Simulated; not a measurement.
# CH₃BrSSn: geometry optimisation

The task: find the minimum of CH₃BrSSn nearest to the start.

The runs use an electronic-structure code; RKS B3LYP-D4/def2-SVP.

## Step 1: The system as given

SMILES `C[S][Sn][Br]`, 7 atoms, charge 0, spin multiplicity 1.

Atoms are counted from 1 here; the program's logs count them from 0.

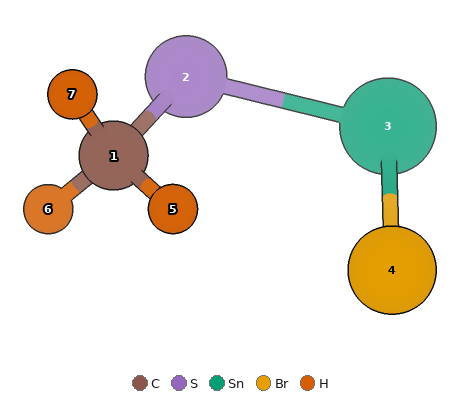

The starting geometry (carbon brown, sulfur purple, tin teal, bromine amber, hydrogen orange); atoms are numbered from 1 in the order of the file.

Coordinates:

```xyz
7
CH3BrSSn
C     0.31645    0.94232   -0.04555
S     0.17819   -0.12416   -1.52777
Sn   -0.62260   -2.36497   -0.87646
Br   -0.85611   -2.02533    1.67301
H     0.05195    0.39000    0.87824
H    -0.36569    1.80569   -0.17072
H     1.35921    1.30855    0.02355
```

## Step 2: Relaxation

input.yaml reads:

```yaml
crystal:
  periodic: [false, false, false]
  atoms:
    - { symbol: C, position_ang: [0.31645, 0.942318, -0.045555] }
    - { symbol: S, position_ang: [0.178188, -0.12416, -1.527766] }
    - { symbol: Sn, position_ang: [-0.622601, -2.364971, -0.876462] }
    - { symbol: Br, position_ang: [-0.856109, -2.025334, 1.67301] }
    - { symbol: H, position_ang: [0.051953, 0.390003, 0.878239] }
    - { symbol: H, position_ang: [-0.365687, 1.805689, -0.170715] }
    - { symbol: H, position_ang: [1.359207, 1.308555, 0.02355] }
basis:
  gaussian: { orbitals: def2-SVP }
hamiltonian:
  xc: { name: B3LYP }
  dispersion: d4
output:
  forces: true
relax:
  f_tol: 0.003
  max_steps: 120
```

On the command line:

```sh
dft run input.yaml --threads 1 --pin off --max-ram 2560MiB --backend cpu --events-out ev --progress --plain --runs-dir out
```

Log:

```text
Warning: RAYON_NUM_THREADS=1 ignored (pool sized by the plan → 1); use --threads N
The last accepted step is kept in <dir> (removed where the run ends without a failure and the disk answers)
Engine: dft, aarch64-unknown-linux-gnu
Functional definition: B3LYP
  parameter a0 = 0.2
  parameter ax = 0.72
  parameter ac = 0.81
  exchange = (1 - a0 - ax)*slater_x + ax*b88_x + a0*exact_x
  correlation = (1 - ac)*vwn_rpa_c + ac*lyp_c
1199 factors; integrals over basis functions are off by at most 3.6e-4 eV
mean field evaluation 1: about -87787.6967 eV, gradient 4.0e1 eV
mean field evaluation 2: about -87776.1712 eV, gradient 6.9e1 eV
mean field evaluation 4: about -87792.0497 eV, gradient 4.8e0 eV
mean field evaluation 8: about -87792.1313 eV, gradient 1.4e-1 eV
mean field evaluation 16: about -87792.1313 eV, gradient 1.4e-5 eV
mean field -87792.13134296 eV, -3226.3013192100 hartree, gradient 1.4e-5 eV, S^2 0.000000; 0 other end points of the search recorded, 0 dependent functions left out
the calculation of the forces begins
reference -87792.13159009 eV, -3226.3013282917 hartree; 41, 41 occupied and 64, 64 virtual orbitals, 1199 factors
relax step   1: F+E_penalty+E_count = -87792.50704982 eV  Δ(F+E_penalty+E_count) = +0.000e0 eV  max|allowed force component| = 2.633e-1 eV/Å  Δτ_max = 0.0000 Å  (27 SCF iters, accepted)
these checks for a lower state are left out or cut short: starts, cluster_reference, orbital_swaps, neighbouring_geometries, increment
1199 factors; integrals over basis functions are off by at most 3.5e-4 eV
mean field -87792.13623725 eV, -3226.3014990716 hartree, gradient 1.7e-5 eV, S^2 0.000000; 0 other end points of the search recorded, 0 dependent functions left out
the calculation of the forces begins
reference -87792.13648481 eV, -3226.3015081692 hartree; 41, 41 occupied and 64, 64 virtual orbitals, 1199 factors
relax step   2: F+E_penalty+E_count = -87792.51133382 eV  Δ(F+E_penalty+E_count) = -4.284e-3 eV  max|allowed force component| = 1.071e-1 eV/Å  Δτ_max = 0.0159 Å  (31 SCF iters, accepted)
these checks for a lower state are left out or cut short: starts, cluster_reference, orbital_swaps, neighbouring_geometries, increment
1199 factors; integrals over basis functions are off by at most 3.5e-4 eV
mean field -87792.13700477 eV, -3226.3015272776 hartree, gradient 2.4e-5 eV, S^2 0.000000; 0 other end points of the search recorded, 0 dependent functions left out
the calculation of the forces begins
reference -87792.13725231 eV, -3226.3015363746 hartree; 41, 41 occupied and 64, 64 virtual orbitals, 1199 factors
relax step   3: F+E_penalty+E_count = -87792.51163287 eV  Δ(F+E_penalty+E_count) = -2.990e-4 eV  max|allowed force component| = 1.944e-2 eV/Å  Δτ_max = 0.0084 Å  (24 SCF iters, accepted)
these checks for a lower state are left out or cut short: starts, cluster_reference, orbital_swaps, neighbouring_geometries, increment
1199 factors; integrals over basis functions are off by at most 3.5e-4 eV
mean field evaluation 32: about -87792.1370 eV, gradient 1.8e-4 eV
mean field -87792.13704935 eV, -3226.3015289160 hartree, gradient 1.9e-5 eV, S^2 0.000000; 0 other end points of the search recorded, 0 dependent functions left out
the calculation of the forces begins
reference -87792.13729703 eV, -3226.3015380180 hartree; 41, 41 occupied and 64, 64 virtual orbitals, 1199 factors
relax step   4: F+E_penalty+E_count = -87792.51170872 eV  Δ(F+E_penalty+E_count) = -7.585e-5 eV  max|allowed force component| = 1.109e-2 eV/Å  Δτ_max = 0.0061 Å  (24 SCF iters, accepted)
these checks for a lower state are left out or cut short: starts, cluster_reference, orbital_swaps, neighbouring_geometries, increment
1199 factors; integrals over basis functions are off by at most 3.5e-4 eV
mean field -87792.13695525 eV, -3226.3015254576 hartree, gradient 1.8e-5 eV, S^2 0.000000; 0 other end points of the search recorded, 0 dependent functions left out
the calculation of the forces begins
reference -87792.13720290 eV, -3226.3015345587 hartree; 41, 41 occupied and 64, 64 virtual orbitals, 1199 factors
relax step   5: F+E_penalty+E_count = -87792.51169043 eV  Δ(F+E_penalty+E_count) = +1.830e-5 eV  max|allowed force component| = 3.483e-2 eV/Å  Δτ_max = 0.0034 Å  (24 SCF iters, rejected (line search))
these checks for a lower state are left out or cut short: starts, cluster_reference, orbital_swaps, neighbouring_geometries, increment
1199 factors; integrals over basis functions are off by at most 3.5e-4 eV
mean field -87792.13702499 eV, -3226.3015280205 hartree, gradient 5.2e-5 eV, S^2 0.000000; 0 other end points of the search recorded, 0 dependent functions left out
the calculation of the forces begins
reference -87792.13727264 eV, -3226.3015371216 hartree; 41, 41 occupied and 64, 64 virtual orbitals, 1199 factors
relax step   6: F+E_penalty+E_count = -87792.51173047 eV  Δ(F+E_penalty+E_count) = -2.175e-5 eV  max|allowed force component| = 9.560e-4 eV/Å  Δτ_max = 0.0017 Å  (21 SCF iters, accepted)
1199 factors; integrals over basis functions are off by at most 3.5e-4 eV
mean field -87792.13702499 eV, -3226.3015280205 hartree, gradient 5.2e-5 eV, S^2 0.000000; 1 other end points of the search recorded, 0 dependent functions left out
the calculation of the forces begins
reference -87792.13727264 eV, -3226.3015371216 hartree; 41, 41 occupied and 64, 64 virtual orbitals, 1199 factors
Total energy: -87792.51197812 eV, -3226.3153072942 hartree
Atom 0 at     0.317192     0.948609    -0.044282 Å, force    -0.000187     0.000079     0.000260 eV/Å
Atom 1 at     0.174160    -0.128660    -1.521824 Å, force    -0.000109    -0.000102    -0.000956 eV/Å
Atom 2 at    -0.621729    -2.364458    -0.877670 Å, force     0.000302     0.000763     0.000541 eV/Å
Atom 3 at    -0.859135    -2.046636     1.676151 Å, force     0.000221     0.000086     0.000060 eV/Å
Atom 4 at     0.052342     0.408627     0.874836 Å, force    -0.000443    -0.000476    -0.000121 eV/Å
Atom 5 at    -0.355584     1.807851    -0.174908 Å, force     0.000199     0.000056    -0.000027 eV/Å
Atom 6 at     1.354153     1.306766     0.021999 Å, force     0.000016    -0.000406     0.000243 eV/Å
Dipole moment:     0.015322    -0.055423    -0.255536 e Å
```

Wall time 49 s (1 thread of Arm Neoverse V2, shared host); peak memory 0.29 GiB.

Relaxation path:

```csv
step,energy from step 1 (eV),largest force component (eV/Å)
1,0.0000,0.2633
2,-0.0043,0.1071
3,-0.0046,0.0194
4,-0.0047,0.0111
5,-0.0046,0.0348
6,-0.0047,0.0010
```

Bonds that changed most:

```csv
bond,before (Å),after (Å),change (Å)
C1–H5,1.108,1.098,-0.010
C1–H6,1.107,1.099,-0.008
C1–H7,1.107,1.099,-0.008
S2–Sn3,2.467,2.459,-0.008
C1–S2,1.831,1.834,+0.003
Sn3–Br4,2.583,2.584,+0.002
```

## Step 3: Summary of results

| quantity | value |
| --- | --- |
| energy gained | 0.0047 eV |
| root mean square move | 0.013 Å |
| dipole moment | 1.26 D |

**Reading.** Bond lengths: C1–S2 1.834 Å, C1–H5 1.098 Å, C1–H6 1.099 Å, C1–H7 1.099 Å, S2–Sn3 2.459 Å, Sn3–Br4 2.584 Å. Angles: S2–C1–H5 111.5°, S2–C1–H6 108.4°, S2–C1–H7 108.3°, H5–C1–H6 109.6°, H5–C1–H7 109.7°, H6–C1–H7 109.3°, C1–S2–Sn3 110.4°, S2–Sn3–Br4 100.2°. No frequencies were computed here.
